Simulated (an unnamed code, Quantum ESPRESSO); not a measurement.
# From contact to tunnelling: vacuum gaps between two Ta(100) faces, part 2 of 5

Wanted: T at the Fermi level along a series, and its decay constant, for vacuum gaps between two Ta(100) faces.

Quantum ESPRESSO 7.5; plane-wave DFT, PBE, JTH PAW pseudopotentials; cross-check by the unnamed code with PAW datasets.

So far. Step 2 (SCF with pw.x, 3.5 Å): The run needed 16 iterations to bring the estimated error under 1e-07 Ry; the largest force on any atom, held or free, is 0.86 eV/Å.

**3. Transmission with pwcond.x, 3.5 Å**

Level of this step: transmission by pwcond, lead and junction from one cell; plane-wave DFT, PBE, JTH PAW pseudopotentials (Quantum ESPRESSO).

prefixt takes both regions from one run: the lead from 0 to bdl, the scattering region from bdl to bds (units of alat). ikind = 1 puts the same lead on both sides. The program's T_tot counts both spins in a run without spin; the tables below give T per spin.

Contents of j0.cond.in:

```
&inputcond
  outdir = './out'
  prefixt = 'j0.scf'
  tran_file = 'j0.cond.dat'
  bdl = 2.0000000000
  bds = 10.5542168675
  ikind = 1
  ewind = 4.0
  epsproj = 1e-05
  nz1 = 7
  energy0 = 0.4
  denergy = -0.4
/
15
  0.00000000 0.00000000 0.01562500
  0.00000000 0.12500000 0.06250000
  0.00000000 0.25000000 0.06250000
  0.00000000 0.37500000 0.06250000
  0.00000000 0.50000000 0.03125000
  0.12500000 0.12500000 0.06250000
  0.12500000 0.25000000 0.12500000
  0.12500000 0.37500000 0.12500000
  0.12500000 0.50000000 0.06250000
  0.25000000 0.25000000 0.06250000
  0.25000000 0.37500000 0.12500000
  0.25000000 0.50000000 0.06250000
  0.37500000 0.37500000 0.06250000
  0.37500000 0.50000000 0.06250000
  0.50000000 0.50000000 0.01562500
3
```

The run is started by

```console
$ OMP_NUM_THREADS=1 mpirun -n 4 pwcond.x -in j0.cond.in > j0.cond.out
```

What it wrote:

```text
[banner, memory and clock lines left out]
Program PWCOND v.7.5 starts

          URL

     ./out/j0.scf.save/
     file Ta.GGA_PBE-JTH.UPF: wavefunction(s)  5S 6S 5P 6P 5D 0D renormalized

     IMPORTANT: XC functional enforced from input :
     Exchange-correlation= PBE
                           (   1   4   3   4   0   0   0)
     Any further DFT definition will be discarded
     Please, verify this is what you really want

     Reading collected, re-writing distributed wavefunctions

===== INPUT FILE containing all the regions =====

     GEOMETRY:

     lattice parameter (alat)  =       6.2739  a.u.
     the volume                =    2606.3748 (a.u.)^3
     the cross section         =      39.3617 (a.u.)^2
     l of the unit cell        =      10.5542 (alat)
     number of atoms/cell      =           20
     number of atomic types    =            1

     crystal axes: (cart. coord. in units of alat)
               a(1) = (  1.0000  0.0000  0.0000 )
               a(2) = (  0.0000  1.0000  0.0000 )
               a(3) = (  0.0000  0.0000 10.5542 )

   Cartesian axes

     site n.     atom                  positions (alat units)
          1        Ta     tau(  1)=(  0.0000  0.0000 10.5542  )
          2        Ta     tau(  2)=(  0.5000  0.5000  0.5000  )
          3        Ta     tau(  3)=(  0.0000  0.0000  1.0000  )
          4        Ta     tau(  4)=(  0.5000  0.5000  1.5000  )
          5        Ta     tau(  5)=(  0.0000  0.0000  2.0000  )
          6        Ta     tau(  6)=(  0.5000  0.5000  2.5000  )
          7        Ta     tau(  7)=(  0.0000  0.0000  3.0000  )
          8        Ta     tau(  8)=(  0.5000  0.5000  3.5000  )
          9        Ta     tau(  9)=(  0.0000  0.0000  4.0000  )
         10        Ta     tau( 10)=(  0.5000  0.5000  4.5000  )
         11        Ta     tau( 11)=(  0.0000  0.0000  5.5542  )
         12        Ta     tau( 12)=(  0.5000  0.5000  6.0542  )
         13        Ta     tau( 13)=(  0.0000  0.0000  6.5542  )
         14        Ta     tau( 14)=(  0.5000  0.5000  7.0542  )
         15        Ta     tau( 15)=(  0.0000  0.0000  7.5542  )
         16        Ta     tau( 16)=(  0.5000  0.5000  8.0542  )
         17        Ta     tau( 17)=(  0.0000  0.0000  8.5542  )
         18        Ta     tau( 18)=(  0.5000  0.5000  9.0542  )
         19        Ta     tau( 19)=(  0.0000  0.0000  9.5542  )
         20        Ta     tau( 20)=(  0.5000  0.5000 10.0542  )

     nr1s                      =           27
     nr2s                      =           27
     nr3s                      =          288
     nr1sx                     =           27
     nr2sx                     =           27
     nr3sx                     =          288
     nr1                       =           40
     nr2                       =           40
     nr3                       =          400
     nr1x                      =           40
     nr2x                      =           40
     nr3x                      =          400

 _______________________________
  Radii of nonlocal spheres:

     type       ibeta     ang. mom.          radius (alat units)
       Ta         1         0                    0.3812
       Ta         2         0                    0.3812
       Ta         3         1                    0.3812
       Ta         4         1                    0.3812
       Ta         5         2                    0.3812
       Ta         6         2                    0.3812
----- General information -----

--- T calc. with identical leads (ikind=1) ---

     nrx                       =           27
     nry                       =           27
     nz1                       =            7

     energy0               =         4.0E-01
     denergy               =        -4.0E-01
     nenergy               =          3
     ecut2d                =         4.5E+01
     ewind                 =         4.0E+00
     epsproj               =         1.0E-05

     number of k_|| points=   15
                       cryst. coord.
        k(    1) = (   0.0000000   0.0000000), wk =   0.0156250
        k(    2) = (   0.0000000   0.1250000), wk =   0.0625000
        k(    3) = (   0.0000000   0.2500000), wk =   0.0625000
        k(    4) = (   0.0000000   0.3750000), wk =   0.0625000
        k(    5) = (   0.0000000   0.5000000), wk =   0.0312500
        k(    6) = (   0.1250000   0.1250000), wk =   0.0625000
        k(    7) = (   0.1250000   0.2500000), wk =   0.1250000
        k(    8) = (   0.1250000   0.3750000), wk =   0.1250000
        k(    9) = (   0.1250000   0.5000000), wk =   0.0625000
        k(   10) = (   0.2500000   0.2500000), wk =   0.0625000
        k(   11) = (   0.2500000   0.3750000), wk =   0.1250000
        k(   12) = (   0.2500000   0.5000000), wk =   0.0625000
        k(   13) = (   0.3750000   0.3750000), wk =   0.0625000
        k(   14) = (   0.3750000   0.5000000), wk =   0.0625000
        k(   15) = (   0.5000000   0.5000000), wk =   0.0156250
----- Information about left/right lead -----

     nocros                   =           18
     noins                    =           54
     norb                     =           90
     norbf                    =          306
     nrz                      =           55

      iorb      type   ibeta   ang. mom.   m       position (alat)
        1        1       1        0        1   taunew(   1)=(  0.0000  0.0000  0.0000)
        2        1       2        0        1   taunew(   2)=(  0.0000  0.0000  0.0000)
        3        1       3        1        1   taunew(   3)=(  0.0000  0.0000  0.0000)
        4        1       3        1        2   taunew(   4)=(  0.0000  0.0000  0.0000)
        5        1       3        1        3   taunew(   5)=(  0.0000  0.0000  0.0000)
        6        1       4        1        1   taunew(   6)=(  0.0000  0.0000  0.0000)
        7        1       4        1        2   taunew(   7)=(  0.0000  0.0000  0.0000)
        8        1       4        1        3   taunew(   8)=(  0.0000  0.0000  0.0000)
        9        1       5        2        1   taunew(   9)=(  0.0000  0.0000  0.0000)
       10        1       5        2        2   taunew(  10)=(  0.0000  0.0000  0.0000)
       11        1       5        2        3   taunew(  11)=(  0.0000  0.0000  0.0000)
       12        1       5        2        4   taunew(  12)=(  0.0000  0.0000  0.0000)
       13        1       5        2        5   taunew(  13)=(  0.0000  0.0000  0.0000)
       14        1       6        2        1   taunew(  14)=(  0.0000  0.0000  0.0000)
       15        1       6        2        2   taunew(  15)=(  0.0000  0.0000  0.0000)
       16        1       6        2        3   taunew(  16)=(  0.0000  0.0000  0.0000)
[...]
267        1       6        2        2   taunew( 267)=(  0.0000  0.0000  7.5542)
      268        1       6        2        3   taunew( 268)=(  0.0000  0.0000  7.5542)
      269        1       6        2        4   taunew( 269)=(  0.0000  0.0000  7.5542)
      270        1       6        2        5   taunew( 270)=(  0.0000  0.0000  7.5542)
      271        1       1        0        1   taunew( 271)=(  0.5000  0.5000  8.0542)
      272        1       2        0        1   taunew( 272)=(  0.5000  0.5000  8.0542)
      273        1       3        1        1   taunew( 273)=(  0.5000  0.5000  8.0542)
      274        1       3        1        2   taunew( 274)=(  0.5000  0.5000  8.0542)
      275        1       3        1        3   taunew( 275)=(  0.5000  0.5000  8.0542)
      276        1       4        1        1   taunew( 276)=(  0.5000  0.5000  8.0542)
      277        1       4        1        2   taunew( 277)=(  0.5000  0.5000  8.0542)
      278        1       4        1        3   taunew( 278)=(  0.5000  0.5000  8.0542)
      279        1       5        2        1   taunew( 279)=(  0.5000  0.5000  8.0542)
      280        1       5        2        2   taunew( 280)=(  0.5000  0.5000  8.0542)
      281        1       5        2        3   taunew( 281)=(  0.5000  0.5000  8.0542)
      282        1       5        2        4   taunew( 282)=(  0.5000  0.5000  8.0542)
      283        1       5        2        5   taunew( 283)=(  0.5000  0.5000  8.0542)
      284        1       6        2        1   taunew( 284)=(  0.5000  0.5000  8.0542)
      285        1       6        2        2   taunew( 285)=(  0.5000  0.5000  8.0542)
      286        1       6        2        3   taunew( 286)=(  0.5000  0.5000  8.0542)
      287        1       6        2        4   taunew( 287)=(  0.5000  0.5000  8.0542)
      288        1       6        2        5   taunew( 288)=(  0.5000  0.5000  8.0542)
      289        1       1        0        1   taunew( 289)=(  0.0000  0.0000  8.5542)
      290        1       2        0        1   taunew( 290)=(  0.0000  0.0000  8.5542)
      291        1       3        1        1   taunew( 291)=(  0.0000  0.0000  8.5542)
      292        1       3        1        2   taunew( 292)=(  0.0000  0.0000  8.5542)
      293        1       3        1        3   taunew( 293)=(  0.0000  0.0000  8.5542)
      294        1       4        1        1   taunew( 294)=(  0.0000  0.0000  8.5542)
      295        1       4        1        2   taunew( 295)=(  0.0000  0.0000  8.5542)
      296        1       4        1        3   taunew( 296)=(  0.0000  0.0000  8.5542)
      297        1       5        2        1   taunew( 297)=(  0.0000  0.0000  8.5542)
      298        1       5        2        2   taunew( 298)=(  0.0000  0.0000  8.5542)
      299        1       5        2        3   taunew( 299)=(  0.0000  0.0000  8.5542)
      300        1       5        2        4   taunew( 300)=(  0.0000  0.0000  8.5542)
      301        1       5        2        5   taunew( 301)=(  0.0000  0.0000  8.5542)
      302        1       6        2        1   taunew( 302)=(  0.0000  0.0000  8.5542)
      303        1       6        2        2   taunew( 303)=(  0.0000  0.0000  8.5542)
      304        1       6        2        3   taunew( 304)=(  0.0000  0.0000  8.5542)
      305        1       6        2        4   taunew( 305)=(  0.0000  0.0000  8.5542)
      306        1       6        2        5   taunew( 306)=(  0.0000  0.0000  8.5542)
 ngper, shell number =          137          22
 ngper, n2d =          137          97
---  E-Ef =    0.4000000  k =    0.0000000   0.0000000
---  ie =          1  ik =          1
 Nchannels of the left tip =            1
 Right moving states:
   k1(2pi/a)   k2(2pi/a)   E-Ef (eV)
   0.2195740  -0.0000004   0.4000000
 Left moving states:
   k1(2pi/a)   k2(2pi/a)   E-Ef (eV)
  -0.2195740  -0.0000004   0.4000000

 to transmit
 Band j to band i transmissions and reflections:
    j         i     |T_ij|^2    |R_ij|^2

    1 -->     1     0.01015     0.98985
   Total T_j, R_j =    0.01015  0.98985

E-Ef(ev), T(x2 spins) =    0.4000000   0.0202978
---  E-Ef =    0.0000000  k =    0.0000000   0.0000000
---  ie =          2  ik =          1
 Nchannels of the left tip =            1
 Right moving states:
   k1(2pi/a)   k2(2pi/a)   E-Ef (eV)
   0.1522572  -0.0000004   0.0000000
 Left moving states:
   k1(2pi/a)   k2(2pi/a)   E-Ef (eV)
  -0.1522572  -0.0000004   0.0000000

 to transmit
 Band j to band i transmissions and reflections:
    j         i     |T_ij|^2    |R_ij|^2

    1 -->     1     0.01015     0.98985
   Total T_j, R_j =    0.01015  0.98985

E-Ef(ev), T(x2 spins) =    0.0000000   0.0202942
---  E-Ef =   -0.4000000  k =    0.0000000   0.0000000
---  ie =          3  ik =          1
 Nchannels of the left tip =            1
 Right moving states:
   k1(2pi/a)   k2(2pi/a)   E-Ef (eV)
   0.0827245  -0.0000004  -0.4000000
 Left moving states:
   k1(2pi/a)   k2(2pi/a)   E-Ef (eV)
  -0.0827245  -0.0000004  -0.4000000

 to transmit
 Band j to band i transmissions and reflections:
    j         i     |T_ij|^2    |R_ij|^2

    1 -->     1     0.00970     0.99030
   Total T_j, R_j =    0.00970  0.99030

E-Ef(ev), T(x2 spins) =   -0.4000000   0.0193905
 ngper, shell number =          141          70
 ngper, n2d =          141          94
[... further energies and points left out ...]
---  E-Ef =    0.4000000  k =    0.5000000   0.5000000
---  ie =          1  ik =         15
 Nchannels of the left tip =            2
 Right moving states:
   k1(2pi/a)   k2(2pi/a)   E-Ef (eV)
  -0.4670371   0.0000353   0.4000000
  -0.4670371   0.0000353   0.4000000
 Left moving states:
   k1(2pi/a)   k2(2pi/a)   E-Ef (eV)
   0.4670371   0.0000353   0.4000000
   0.4670371   0.0000353   0.4000000

 to transmit
 Band j to band i transmissions and reflections:
    j         i     |T_ij|^2    |R_ij|^2

    1 -->     1     0.20438     0.26764
    1 -->     2     0.00000     0.52799
   Total T_j, R_j =    0.20438  0.79562

    2 -->     1     0.00000     0.52799
    2 -->     2     0.20438     0.26764
   Total T_j, R_j =    0.20438  0.79562

E-Ef(ev), T(x2 spins) =    0.4000000   0.8175043
---  E-Ef =    0.0000000  k =    0.5000000   0.5000000
---  ie =          2  ik =         15
 Nchannels of the left tip =            2
 Right moving states:
   k1(2pi/a)   k2(2pi/a)   E-Ef (eV)
   0.4219481   0.0000373   0.0000000
   0.4219481   0.0000373   0.0000000
 Left moving states:
   k1(2pi/a)   k2(2pi/a)   E-Ef (eV)
  -0.4219481   0.0000373   0.0000000
  -0.4219481   0.0000373   0.0000000

 to transmit
 Band j to band i transmissions and reflections:
    j         i     |T_ij|^2    |R_ij|^2

    1 -->     1     0.18399     0.31682
    1 -->     2     0.00000     0.49919
   Total T_j, R_j =    0.18399  0.81601

    2 -->     1     0.00000     0.49919
    2 -->     2     0.18399     0.31682
   Total T_j, R_j =    0.18399  0.81601

E-Ef(ev), T(x2 spins) =    0.0000000   0.7359460
---  E-Ef =   -0.4000000  k =    0.5000000   0.5000000
---  ie =          3  ik =         15
 Nchannels of the left tip =            2
 Right moving states:
   k1(2pi/a)   k2(2pi/a)   E-Ef (eV)
   0.3037649   0.0000404  -0.4000000
   0.3037649   0.0000404  -0.4000000
 Left moving states:
   k1(2pi/a)   k2(2pi/a)   E-Ef (eV)
  -0.3037649   0.0000404  -0.4000000
  -0.3037649   0.0000404  -0.4000000

 to transmit
 Band j to band i transmissions and reflections:
    j         i     |T_ij|^2    |R_ij|^2

    1 -->     1     0.17871     0.34467
    1 -->     2     0.00000     0.47662
   Total T_j, R_j =    0.17871  0.82129

    2 -->     1     0.00000     0.47662
    2 -->     2     0.17871     0.34467
   Total T_j, R_j =    0.17871  0.82129

E-Ef(ev), T(x2 spins) =   -0.4000000   0.7148391
   T_tot     0.40000      0.10952E+01
   T_tot     0.00000      0.11332E+01
   T_tot    -0.40000      0.10167E+01

Note: The following floating-point exceptions are signalling: IEEE_UNDERFLOW_FLAG
Note: The following floating-point exceptions are signalling: IEEE_UNDERFLOW_FLAG
Note: The following floating-point exceptions are signalling: IEEE_UNDERFLOW_FLAG
Note: The following floating-point exceptions are signalling: IEEE_UNDERFLOW_FLAG
```

Read from the output:

| Item | Value |
| --- | --- |
| lead channels at the Fermi level, one spin | 2.609 |
| transmission at the Fermi level, one spin | 0.5666 |
| conductance | 0.5666 G₀ |

Per spin; mean over the k mesh across the current. Open channels, zone mean against energy, zero at the Fermi level:

| energy (eV) | open channels, zone mean |
| --- | --- |
| -0.400 | 2.92 |
| 0.000 | 2.61 |
| 0.400 | 1.92 |

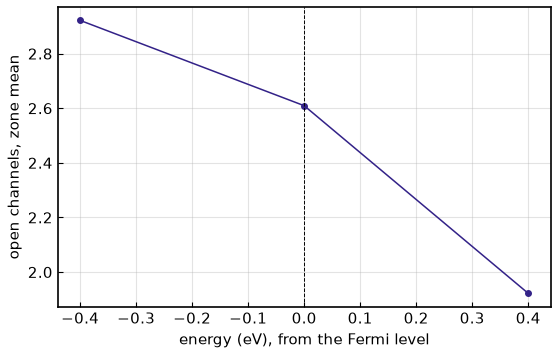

Open channels, zone mean, plotted against energy.

Per spin; mean over the k mesh across the current. The transmission, zone mean by energy, zero at the Fermi level:

| energy (eV) | transmission, zone mean |
| --- | --- |
| -0.400 | 0.508 |
| 0.000 | 0.567 |
| 0.400 | 0.548 |

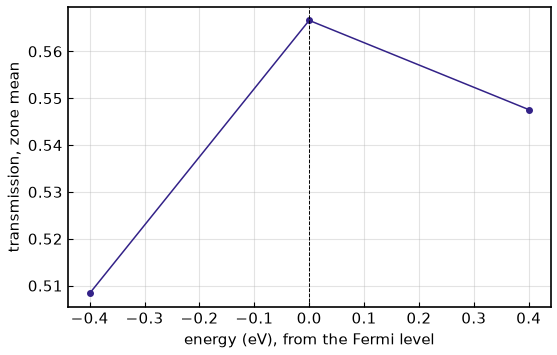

Transmission, zone mean, plotted against energy.

At 0.000 eV; k in fractions of b1, b2. Transmission by k point:

| k1 | k2 | weight | t | channels |
| --- | --- | --- | --- | --- |
| 0 | 0 | 0.01562 | 0.01015 | 1 |
| 0 | 0.125 | 0.0625 | 0.02972 | 1 |
| 0 | 0.25 | 0.0625 | 1.015 | 3 |
| 0 | 0.375 | 0.0625 | 0.6707 | 5 |
| 0 | 0.5 | 0.03125 | 1.528 | 4 |
| 0.125 | 0.125 | 0.0625 | 0.9863 | 3 |
| 0.125 | 0.25 | 0.125 | 0.1796 | 3 |
| 0.125 | 0.375 | 0.125 | 1.07 | 4 |
| 0.125 | 0.5 | 0.0625 | 1.926 | 4 |
| 0.25 | 0.25 | 0.0625 | 0.006361 | 1 |
| 0.25 | 0.375 | 0.125 | 0.005778 | 1 |
| 0.25 | 0.5 | 0.0625 | 0.396 | 2 |
| 0.375 | 0.375 | 0.0625 | 0.3115 | 2 |
| 0.375 | 0.5 | 0.0625 | 0.3555 | 2 |
| 0.5 | 0.5 | 0.01562 | 0.368 | 2 |

The run is unpolarised; a magnetic state was not tried, may lie lower and would change T.

(Part 2 of 5 ends here.)

[Logs are printed without paths, hosts, clocks, repeated set-up lines and the standing remarks that a program may print on its own settings, such as how far it seeks lower states.]

[Hosts, paths, dates, database ids (printed as entryN), source tags and the programs' standing remarks are cut or masked in the printed files.]

[Maps of the electrostatic potential energy from the unnamed code leave out the sawtooth potential of an applied field or a dipole correction, so their vacuum need not be flat; planar profiles and work functions include it.]
